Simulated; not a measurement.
# States layer by layer in OH/Ni(100)

The density of states of OH/Ni(100), projected onto the atoms of each layer (PBEsol, 6 × 6 k-points in the plane). Symbols along the top name the layers, the dashed line is the Fermi level. The brightest or darkest 1 % of values share one colour.

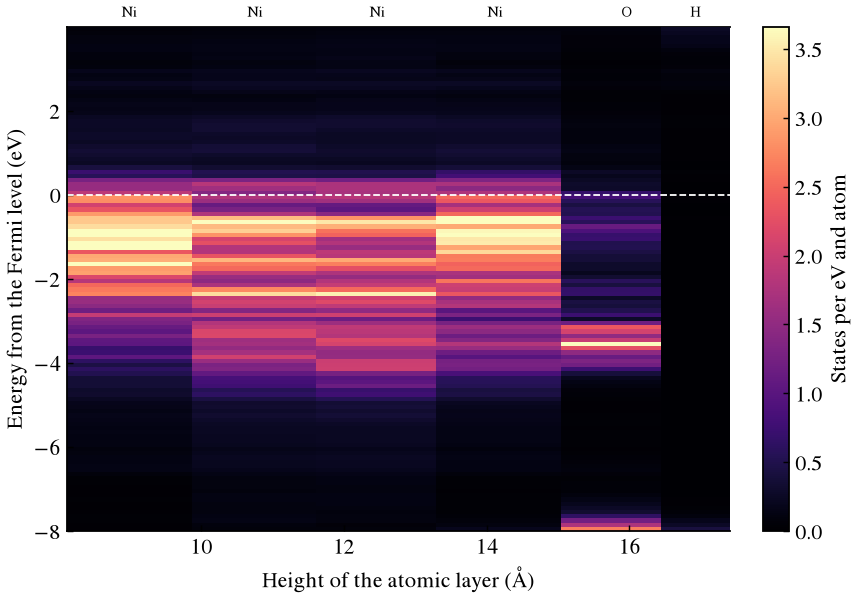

Within 1 eV of the Fermi level the Ni layer at 9.0 Å has the most states, 2.05 per eV and atom, and the H layer at 16.9 Å (one atom a cell, where full layers have four) the fewest, 0.01. There is one OH to 24.8 Å² of surface. OH sits on the upper face alone, on top of metal atoms; whether it would rather sit elsewhere isn't told here. The lower face is bare.

Unless a measurement is named, the values are calculated.

The run (relaxation of atoms and DOS, PBEsol, spin-polarised, Ni16HO, 18 atoms, k-mesh 6×6×1, cutoff 420 eV) took 10 min on 4 threads of Arm Neoverse V2, shared host.
